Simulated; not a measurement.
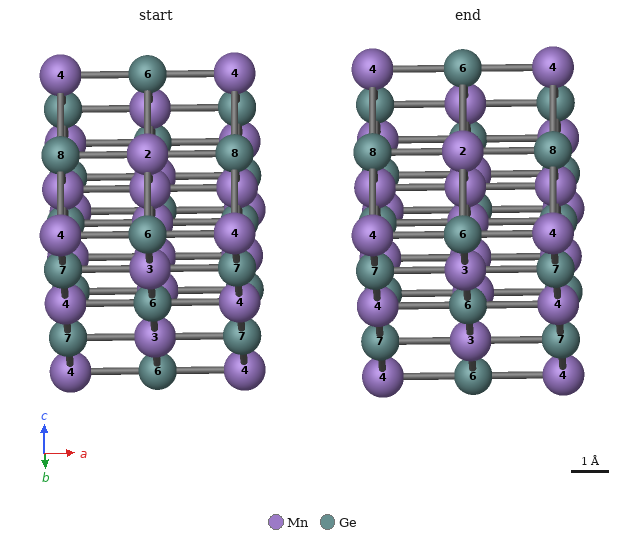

The structure of a crystal of Mn$_{5}$Ge$_{3}$ (a generated structure, set up in Pm-3m) (coarse preliminary run) before (left) and after (right) a relaxation, at one scale.

Style: ball-and-stick. Shown: the cell of the calculation, repeated 1 × 2 × 1 with one cell outlined, from a free direction.

Level of theory: DFT PBE, scalar-relativistic, plane waves, PAW. Settings: plane-wave cutoff 420 eV; k-point mesh 4 × 4 × 4; occupations gaussian; smearing width 0.1 eV; collinear spin; cell and atoms relaxed; force threshold 0.04 eV/Å; at most 70 steps.

**What changed between the two?**

The energy falls by 58.0 meV per atom in 3 accepted moves (4 points after the start). All forces vanish by symmetry, so only the cell relaxes. The pressure goes from 12.85 to 0.19 GPa. At 1 point the geometry stayed and the basis and grid were re-selected for the new cell (energy shift of 0.7 meV per atom at most each time). The atoms keep their places relative to the cell (all moves are under 0.005 Å). Cell: a = b = c 4.829 → 5.008 Å (+3.7 %). Volume +11.5 %. Among the contacts that change: Ge–Mn 2.415 → 2.504 Å, Mn–Mn 2.415 → 2.504 Å. The space group stays Pm-3m (No. 221).

Run time: the PBE cell relaxation behind this (8 atoms in its input) took 26 s of wall time on one thread of AMD EPYC 9R45 (Zen 5), with a peak memory of 0.59 GiB. Launch command: `dft run input.yaml --threads 1 --pin off --max-ram 2560MiB --backend cpu --events-out ev --progress --plain --runs-dir out`. The host was shared, so the time is rough. The program was a development build.
